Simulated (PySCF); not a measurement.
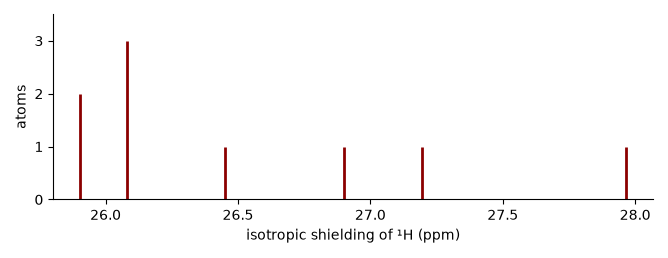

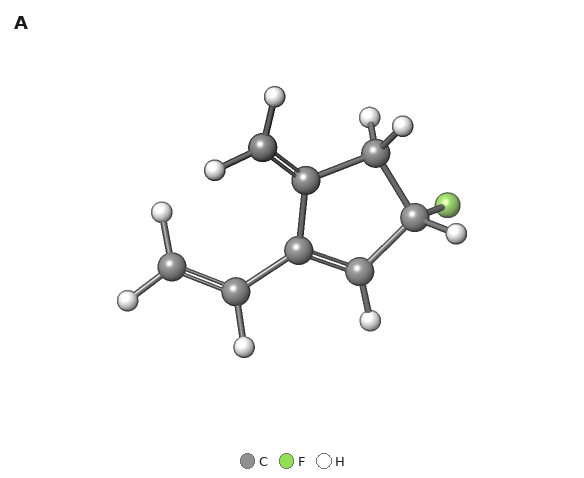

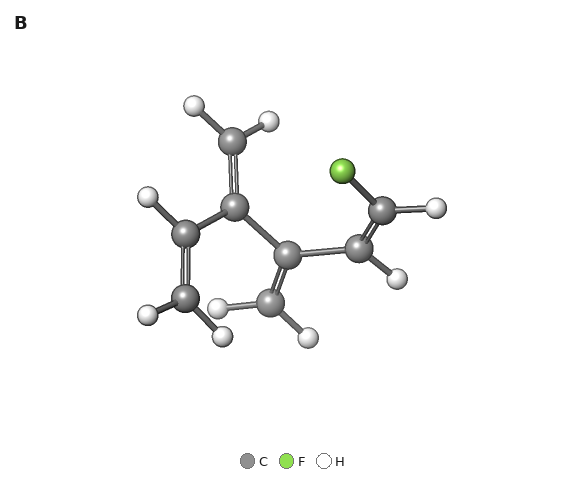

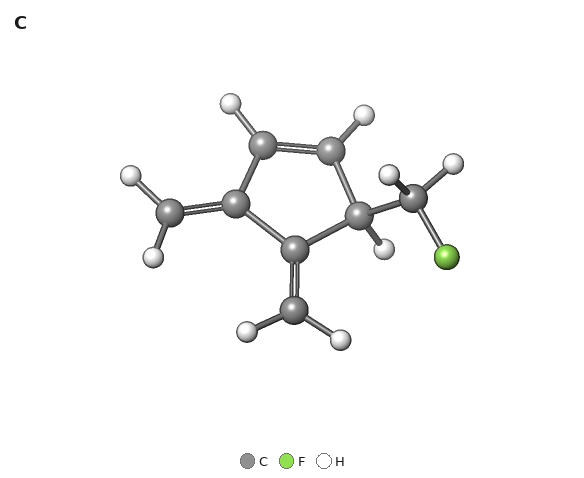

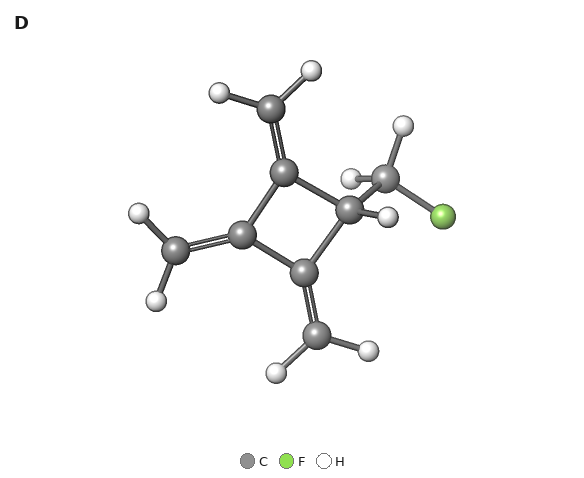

The sticks are computed shieldings of one of the molecules, for one fixed geometry (GFN2-xTB) with near-equal lines merged to their mean. Low shielding means a high chemical shift. Method: GIAO PBE0/pcSseg-1 NMR shielding, non-relativistic, gas phase (PySCF 2.14.0).

Match the spectrum to a structure.

Answer. D, `C=C1C(=C)C(CF)C1=C`. Its 9 H atoms give lines at 25.91 (2 atoms), 26.08 (3 atoms), 26.45, 26.90, 27.19, 27.96 ppm.

Time and hardware: 4 timed runs behind this (PBE0/pcSseg-1 NMR shielding; inputs of 18 atoms) took 87 s to 2.1 min of wall time each, on one thread of Intel Xeon at 2.5 GHz. The hosts were shared with other jobs, which can slow a run.
